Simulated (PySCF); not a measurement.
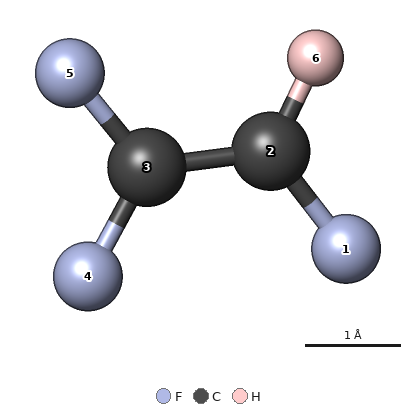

The structure (ball-and-stick view, seen at a tilt; atoms are numbered from 1 in the order of the input).

**NMR shielding calculation of C$_{2}$HF$_{3}$**

- system: C$_{2}$HF$_{3}$ (Trifluoroethylene)
- method: GIAO PBE0/aug-cc-pVDZ NMR shielding, non-relativistic, gas phase (PySCF 2.14.0)

The geometry comes from this level: PBE0-D3(BJ)/def2-SVP. Figures and captions count atoms from 1; the log counts them from 0 in places.

### The program's output
```
coarse grid: 6056 points
cycle   1  E = -375.8960468725  dE =  8.640e-01  |g| = 6.272e-01  |ddm| = 4.919e+00
cycle   2  E = -375.8126233231  dE =  8.342e-02  |g| = 9.443e-01  |ddm| = 2.038e+00
cycle   3  E = -375.9631374847  dE = -1.505e-01  |g| = 6.753e-02  |ddm| = 1.276e+00
cycle   4  E = -375.9637134393  dE = -5.760e-04  |g| = 3.881e-02  |ddm| = 1.149e-01
cycle   5  E = -375.9639808393  dE = -2.674e-04  |g| = 6.807e-03  |ddm| = 5.228e-02
cycle   6  E = -375.9639882408  dE = -7.401e-06  |g| = 2.670e-03  |ddm| = 1.200e-02
final grid: 62600 points
cycle   7  E = -375.9659579662  dE = -2.159e-05  |g| = 5.556e-03  |ddm| = 6.525e-02
cycle   8  E = -375.9659510755  dE =  6.891e-06  |g| = 8.118e-03  |ddm| = 2.402e-02
cycle   9  E = -375.9659647942  dE = -1.372e-05  |g| = 7.721e-04  |ddm| = 1.319e-02
cycle  10  E = -375.9659649147  dE = -1.205e-07  |g| = 2.312e-04  |ddm| = 1.687e-03
cycle  11  E = -375.9659649241  dE = -9.457e-09  |g| = 8.188e-05  |ddm| = 3.625e-04
cycle  12  E = -375.9659649253  dE = -1.128e-09  |g| = 9.831e-06  |ddm| = 1.027e-04
cycle  13  E = -375.9659649253  dE = -1.012e-11  |g| = 6.467e-06  |ddm| = 2.145e-05
```

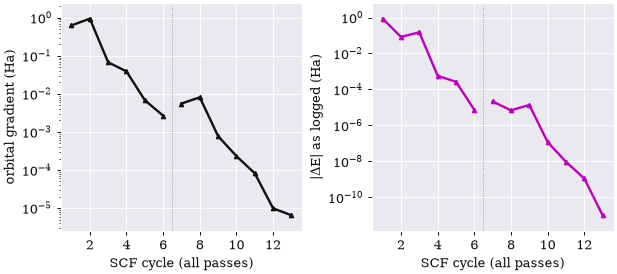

Convergence of the self-consistent field: orbital gradient and size of the energy change against the SCF cycle. The dotted line marks the change from a coarse to the final integration grid. The first 6 cycles use a coarse grid, the final grid takes over at cycle 7, and the field converges after 13 cycles in all.

```
converged SCF energy = -375.9659649253

GIAO shielding tensors (ppm)
atom      isotropic    diamagn.    paramagn.     s11        s22        s33       span
  0 F      395.886     472.114     -76.228    324.152    402.815    460.692    136.541
  1 C       78.552     234.245    -155.693     28.294     95.829    111.532     83.238
  2 C       39.464     239.734    -200.271    -27.408     66.188     79.611    107.019
  3 F      289.154     467.240    -178.085    255.477    296.569    315.416     59.939
  4 F      318.616     469.761    -151.144    289.912    313.769    352.168     62.256
  5 H       24.741      31.084      -6.343     22.560     22.958     28.705      6.144
```

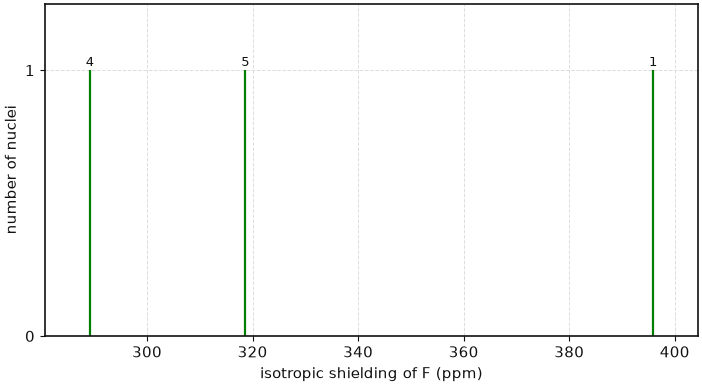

Isotropic shieldings of the fluorine nuclei in this fixed geometry, labelled by atom number; shielding grows to the right, so chemical shift grows to the left. The least shielded is F4 (289.2 ppm), the most shielded F1 (395.9 ppm).

The run was set up as follows.

### Input file
```
{"job": {"kind": "nmr", "xc": "PBE0", "basis": "aug-cc-pVDZ", "pop": true}, "charge": 0, "multiplicity": 1}
F      1.210845     0.641000    -1.137189
C      0.598236    -0.215883    -0.328975
C     -0.525608     0.113445     0.301121
F     -1.130231     1.266883     0.199004
F     -1.153839    -0.706972     1.106747
H      1.063727    -1.194483    -0.209982
```

The first line tells a small driver script what to run in PySCF; the rest is the geometry in Å.

Launch command:
```bash
OMP_NUM_THREADS=1 python <driver script> task.json out
```

### Results in brief

```json
{"quantity": "outcome", "value": "converged"}
{"quantity": "total energy", "value": "−375.965965 hartree"}
{"quantity": "HOMO", "value": "−7.55 eV"}
{"quantity": "LUMO", "value": "−0.01 eV"}
{"quantity": "dipole moment", "value": "1.21 D"}
{"quantity": "isotropic shielding, F", "value": "289.2 to 395.9 ppm"}
{"quantity": "isotropic shielding, C", "value": "39.5 to 78.6 ppm"}
{"quantity": "isotropic shielding, H", "value": "24.7 ppm"}
{"quantity": "hardware", "value": "1 CPU thread, shared host"}
{"quantity": "wall time", "value": "5.8 s"}
{"quantity": "peak memory", "value": "0.51 GiB"}
```

Hardware used: one thread of Arm Neoverse V1. The machine was shared with other jobs.
